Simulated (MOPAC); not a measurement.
**ZrCl3F (ZrFCl3) at PM6 (photon energies (0, 1.17) eV)**

Aim: the energy difference between two shapes of ZrCl3F (ZrFCl3) at PM6 (photon energies (0, 1.17) eV), from 2 runs. 

The results are computed with MOPAC 23.2.5.

3 further runs of the same task are left out: 1 that didn't finish, 2 set aside as unsound or not needed.

## 1. The structure to begin with

The species is ZrCl3F (5 atoms), meant as a singlet with charge 0. As SMILES, `[F][Zr]([Cl])([Cl])[Cl]`. The shape comes from GFN2-xTB, which is rough for such elements, and wasn't checked as a minimum.

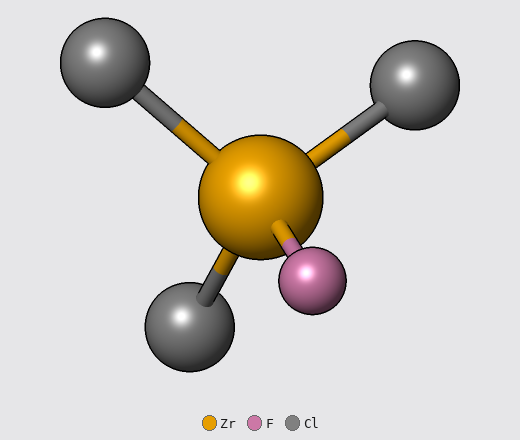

Viewed from a chosen angle; zirconium amber, fluorine pink, chlorine grey.

## 2. The polarisability at PM6 (photon energies (0, 1.17) eV)

Contents of run.mop:

```
PM6 1SCF POLAR(E=(0.0,1.17)) THREADS=1 AUX(PRECISION=6)
job Cl3FZr

Zr    0.000000  0    0.000000  0    0.000000  0   0   0   0
F     1.833240  1    0.000000  0    0.000000  0   1   0   0
Cl    2.248992  1  112.315750  1    0.000000  0   1   2   0
Cl    2.248665  1  112.321260  1 -119.997520  1   1   2   3
Cl    2.248919  1  112.295800  1 -120.002250  1   1   2   4
```

Started as:

```bash
mopac run.mop
```

run.out:

```text
MOPAC v23.2.5
PM6 CALCULATION RESULTS
[...]
           Empirical Formula: Zr F Cl3  =     5 atoms
      MOLECULAR POINT GROUP   :   C3v
[...]
     SCF FIELD WAS ACHIEVED
[...]
          FINAL HEAT OF FORMATION =       -236.06653 KCAL/MOL =    -987.70237 KJ/MOL
          COSMO AREA              =        159.90 SQUARE ANGSTROMS
          COSMO VOLUME            =        179.71 CUBIC ANGSTROMS
          IONIZATION POTENTIAL    =         10.909239 EV
          HOMO LUMO ENERGIES (EV) =        -10.909 -1.581
          NO. OF FILLED LEVELS    =         16
          MOLECULAR WEIGHT        =        216.5774         POINT GROUP:  C3v
[...]
              NET ATOMIC CHARGES AND DIPOLE CONTRIBUTIONS
  ATOM NO.   TYPE          CHARGE      No. of ELECS.   s-Pop       p-Pop       d-Pop
    1         Zr           0.789019        3.2110     0.33961     1.09126     1.78011
    2          F          -0.372082        7.3721     1.90218     5.46990
    3         Cl          -0.139099        7.1391     1.98882     5.14927     0.00100
    4         Cl          -0.138811        7.1388     1.98882     5.14899     0.00100
    5         Cl          -0.139027        7.1390     1.98882     5.14920     0.00100
 DIPOLE           X         Y         Z       TOTAL
 POINT-CHG.    -1.567    -0.002     0.002     1.567
 HYBRID         1.610     0.001    -0.000     1.610
 SUM            0.044    -0.001     0.002     0.044
[...]
          CARTESIAN COORDINATES
    NO.       ATOM         X         Y         Z
     1        Zr        0.0001   -0.0000    0.2584
     2         F        0.0010    0.0001    2.0917
     3        Cl       -1.4799    1.4626   -0.5950
     4        Cl       -0.5273   -2.0125   -0.5951
     5        Cl        2.0064    0.5499   -0.5958
 ENERGY OF "REORIENTED" SYSTEM WITHOUT FIELD:     -236.0665314924
[...]
 * JOB ENDED NORMALLY *
[...]
```

Wall time 0.14 s (1 thread of Arm Neoverse N1, shared host).

## 3. The distorted shape

Contents of calc.mop:

```
PM6 CHARGE=0 POLAR(E=(0.0,1.17)) SINGLET 1SCF THREADS=1 AUX(PRECISION=6)
Cl3FZr

Zr    0.000000  0    0.000000  0    0.000000  0   0   0   0
F     1.859129  1    0.000000  0    0.000000  0   1   0   0
Cl    2.230789  1  111.678640  1    0.000000  0   1   2   0
Cl    2.253103  1  112.283170  1 -126.875350  1   1   2   3
Cl    2.273344  1  109.196010  1  117.005770  1   1   2   3
```

Started as:

```bash
mopac calc.mop
```

calc.out:

```text
MOPAC v23.2.5
PM6 CALCULATION RESULTS
[...]
           Empirical Formula: Zr F Cl3  =     5 atoms
      MOLECULAR POINT GROUP   :   Cs
[...]
     SCF FIELD WAS ACHIEVED
[...]
          FINAL HEAT OF FORMATION =       -237.82650 KCAL/MOL =    -995.06606 KJ/MOL
          COSMO AREA              =        160.10 SQUARE ANGSTROMS
          COSMO VOLUME            =        179.95 CUBIC ANGSTROMS
          IONIZATION POTENTIAL    =         10.922449 EV
          HOMO LUMO ENERGIES (EV) =        -10.922 -1.586
          NO. OF FILLED LEVELS    =         16
          MOLECULAR WEIGHT        =        216.5774         POINT GROUP:  Cs
[...]
                             CARTESIAN COORDINATES
   1   Zr        0.000000000     0.000000000     0.000000000
   2    F        1.859129000     0.000000000     0.000000000
   3   Cl       -0.824054235     2.073006074     0.000000000
   4   Cl       -0.854341449    -1.251065013     1.667756023
   5   Cl       -0.747477510    -0.974885006    -1.912843313
           Empirical Formula: Zr F Cl3  =     5 atoms
      MOLECULAR POINT GROUP   :   Cs
[...]
              NET ATOMIC CHARGES AND DIPOLE CONTRIBUTIONS
  ATOM NO.   TYPE          CHARGE      No. of ELECS.   s-Pop       p-Pop       d-Pop
    1         Zr           0.806697        3.1933     0.33955     1.08517     1.76858
    2          F          -0.382672        7.3827     1.90696     5.47572
    3         Cl          -0.122153        7.1222     1.98852     5.13267     0.00097
    4         Cl          -0.142052        7.1421     1.98899     5.15211     0.00094
    5         Cl          -0.159821        7.1598     1.98931     5.16950     0.00101
 DIPOLE           X         Y         Z       TOTAL
 POINT-CHG.    -1.777     0.386     0.330     1.848
 HYBRID         1.475     0.043     0.199     1.489
 SUM           -0.301     0.429     0.530     0.745
[...]
 * JOB ENDED NORMALLY *
[...]
```

Wall time 0.12 s (1 thread of Arm Neoverse N1, shared host).

## 4. Results

Level: PM6 (photon energies (0, 1.17) eV).

```
                                   quantity            value
                 first shape: dipole moment           0.04 D
                   first shape: HOMO energy        -10.91 eV
                   first shape: LUMO energy         -1.58 eV
                 first shape: HOMO–LUMO gap          9.33 eV
             first shape: heat of formation  -236.1 kcal/mol
    first shape: mean static polarisability       68.2 bohr³
             distorted shape: dipole moment           0.74 D
               distorted shape: HOMO energy        -10.92 eV
               distorted shape: LUMO energy         -1.59 eV
             distorted shape: HOMO–LUMO gap          9.34 eV
         distorted shape: heat of formation  -237.8 kcal/mol
distorted shape: mean static polarisability       68.3 bohr³
     energy change with the atoms displaced        -0.076 eV
```

With the atoms displaced the energy falls by 0.08 eV (7.4 kJ/mol). The first shape isn't relaxed at this level, so the change isn't measured from a minimum.
